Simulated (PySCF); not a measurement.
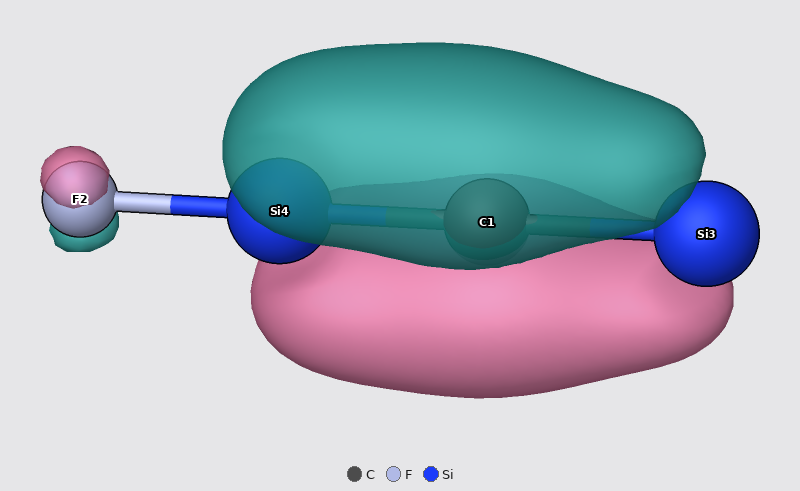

*CFSi2 (charge +1). The HOMO at ±0.15 Å⁻³ᐟ² (teal and pink are the two phases), seen from one side.*

Geometry: PBE0-D4/def2-SVP.

The calculation used Gaussian-basis quantum chemistry of an isolated molecule with PySCF, energy and nuclear gradient, functional PBE0 (PySCF 2.14.0).

The calculation's input:

```
import pyscf.grad
from pyscf import gto, dft

mol = gto.Mole()
mol.atom = '''
C       -0.343558      -0.759235      -0.370217
F        2.137036       1.056329       0.493930
Si      -1.684633      -1.738117      -0.832845
Si       0.921458       0.168305       0.066327
'''
mol.basis = 'def2-tzvpd'
mol.charge = 1
mol.spin = 0
mol.max_memory = 3720
mol.verbose = 3
mol.build()

mf = dft.RKS(mol, xc='pbe0')
mf = mf.density_fit(auxbasis='def2-universal-jkfit')
mf.max_cycle = 100
mf.grids.level = 3
mf.conv_tol = 1e-09
mf.kernel()
if not mf.converged:
    mf = mf.newton().run(mf.mo_coeff, mf.mo_occ)

energy = mf.e_tot
print('E(%s) = %.9f' % ('PBE0', energy))
grad = mf.Gradients().kernel()
mf.analyze()
```

Launched as:

```sh
OMP_NUM_THREADS=2 python job.py
```

**Where does this orbital lie, and at what energy?**

Its weight (Hirshfeld) is mainly on C1 (about 50 %), Si4 (about 30 %) and Si3 (about 20 %); π-bonding across C1–Si4. It is one of a degenerate set, so its orientation is arbitrary. Its energy is −13.36 eV.

Run time: the PySCF run behind this (4 atoms in its input) took 11 s of wall time on 2 threads of Arm Neoverse V2. The host was shared with other jobs, which can slow a run.
